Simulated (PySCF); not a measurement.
**Single-point calculation, with input and output: RaNH3 (charge +3)**

The run: single-point calculation of RaNH3, charge +3, multiplicity 2. Method and program: UKS B3LYP, Ra CRENBL with ECP78, N def2-SVP, H def2-SVP; non-relativistic Hamiltonian with a scalar-relativistic core potential; density fitting (PySCF 2.14.0).

It belongs to a series of runs on one base structure; here: vertical cation, multiplicity 2.

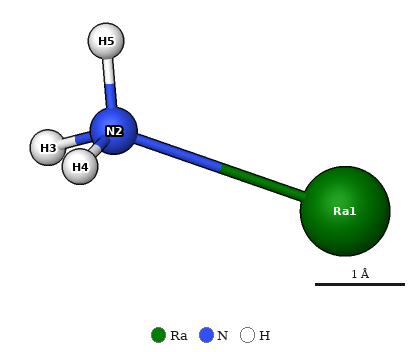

The structure as given in the input (ball-and-stick view, seen at a tilt; atoms are numbered from 1 in the order of the input). Sticks mark near contacts. Bond lengths as drawn: H–N 1.03 Å and N–Ra 2.86 Å.

**The input**
```python
mol = gto.M(atom='''
Ra     0.00000     0.00000    -0.21279
N     -0.00000    -0.00000     2.65183
H      0.93138     0.00004     3.09265
H     -0.46572     0.80658     3.09265
H     -0.46566    -0.80661     3.09265''',
    basis={'Ra': 'CRENBL', 'N': 'def2-SVP', 'H': 'def2-SVP'},
    ecp={'Ra': 'CRENBL'},
    charge=3, spin=1)
mf = dft.UKS(mol, xc='B3LYP')
mf.grids.atom_grid = (50, 194)  # f atoms: at least (60, 302), unpruned
mf = mf.density_fit()  # Ra AutoAux, N def2-universal-JKFIT, H def2-universal-JKFIT
mf.conv_tol = 1e-08; mf.max_cycle = 55
mf.kernel(dm0)
```

The script is an equivalent of the set-up of the self-consistent field. The run itself was carried out by a driver, which started from the orbitals of the step before it where there was one and computed the further properties.

Command:
```bash
OMP_NUM_THREADS=2 python <driver script>
```

**Output**
```
init E= -80.1064510093575
  HOMO = -0.680144393201  LUMO = -0.649543644431  gap/eV = 0.83269
cycle= 1 E= -79.2292644402384  delta_E= 0.877  |g|= 0.379  |ddm|= 1.31
  HOMO = -1.23624086274  LUMO = -1.07053089171  gap/eV = 4.50920
cycle= 2 E= -79.2211139139174  delta_E= 0.00815  |g|= 0.444  |ddm|= 1.12
  HOMO = -1.12151686795  LUMO = -0.924221451612  gap/eV = 5.36868
cycle= 3 E= -79.3079277113616  delta_E= -0.0868  |g|= 0.014  |ddm|= 0.324
  HOMO = -1.11428497707  LUMO = -0.907030182235  gap/eV = 5.63969
cycle= 4 E= -79.308070334182  delta_E= -0.000143  |g|= 0.00381  |ddm|= 0.0544
  HOMO = -1.11548031007  LUMO = -0.906920262255  gap/eV = 5.67521
cycle= 5 E= -79.3080803444581  delta_E= -1e-05  |g|= 0.00164  |ddm|= 0.00921
  HOMO = -1.11581755866  LUMO = -0.906820742612  gap/eV = 5.68709
cycle= 6 E= -79.3080822827803  delta_E= -1.94e-06  |g|= 0.000409  |ddm|= 0.00274
  HOMO = -1.11587590851  LUMO = -0.906800702306  gap/eV = 5.68923
cycle= 7 E= -79.3080824504342  delta_E= -1.68e-07  |g|= 0.000114  |ddm|= 0.00112
  HOMO = -1.1158648535  LUMO = -0.90679373085  gap/eV = 5.68912
cycle= 8 E= -79.3080824644327  delta_E= -1.4e-08  |g|= 1.55e-05  |ddm|= 0.000279
  HOMO = -1.11586193271  LUMO = -0.906791219079  gap/eV = 5.68910
cycle= 9 E= -79.3080824646637  delta_E= -2.31e-10  |g|= 4.25e-06  |ddm|= 4.71e-05
  HOMO = -1.11586218148  LUMO = -0.906791601711  gap/eV = 5.68910
```

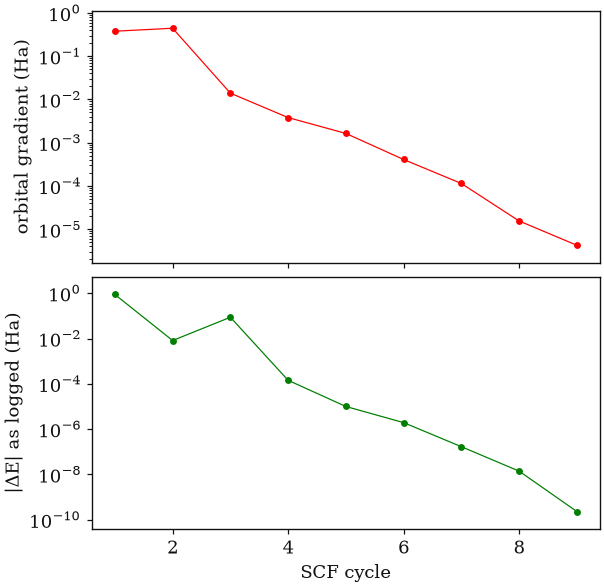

Convergence of the self-consistent field: orbital gradient and size of the energy change against the SCF cycle. The residual falls almost steadily, with no more than small rises.

```
Extra cycle  E= -79.308082464673  delta_E= -9.32e-12  |g|= 1.48e-06  |ddm|= 1.88e-05
converged SCF energy = -79.308082464673  <S^2> = 0.7521188  2S+1 = 2.0021177
```

**Results in brief**

- outcome: converged
- total energy: −79.308082 hartree
- ⟨S²⟩: 0.752
- hardware: 2 threads of Arm Neoverse V2, 24 GiB of memory available, shared host
- wall time: 0.7 s (CPU time 1.4 s)
- peak memory: 0.67 GiB
